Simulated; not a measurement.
# The band structure of PtS₂

Two layers of PtS₂, with a = 3.548 Å in the plane. These bands were computed with PBE (a plane-wave cutoff of 420 eV and 6 × 6 × 1 k-points). Dots are the computed points. Zero is the top of the valence band.

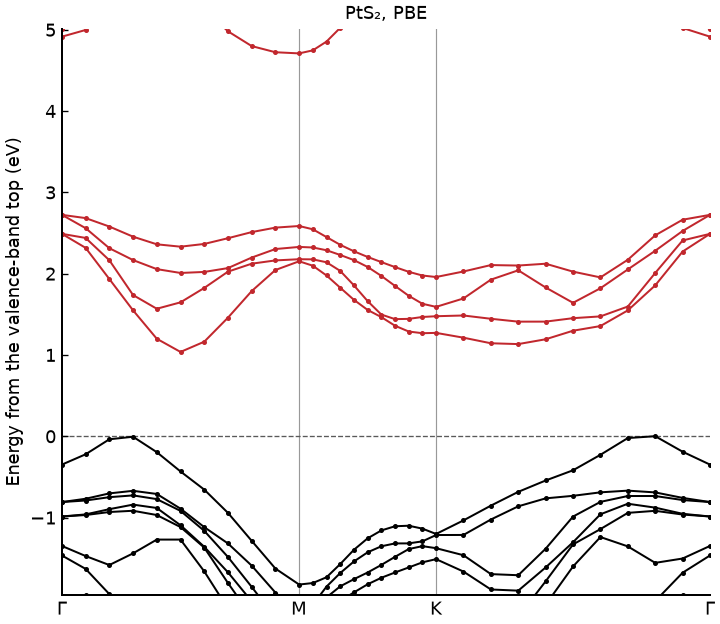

**Where on the path is the highest filled state?** Between Γ and K (about 20 % of the way from Γ). Another maximum, between Γ and M (about 30 % of the way from Γ), lies only 7 meV lower.

**Where does the lowest empty state lie?** Between Γ and M (about 50 % of the way from Γ).

**Is the gap on this path direct, and how large is it?** Indirect, 1.04 eV; the smallest vertical gap is 1.40 eV.

PBE as a rule gives too small a gap, so the measured one is probably larger. Spin–orbit coupling is left out.

Run time: 8.2 s on 4 threads of Arm Neoverse V2, shared host (SCF and bands, PBE, PtS2, 6 atoms, k-mesh 6×6×1, cutoff 420 eV).
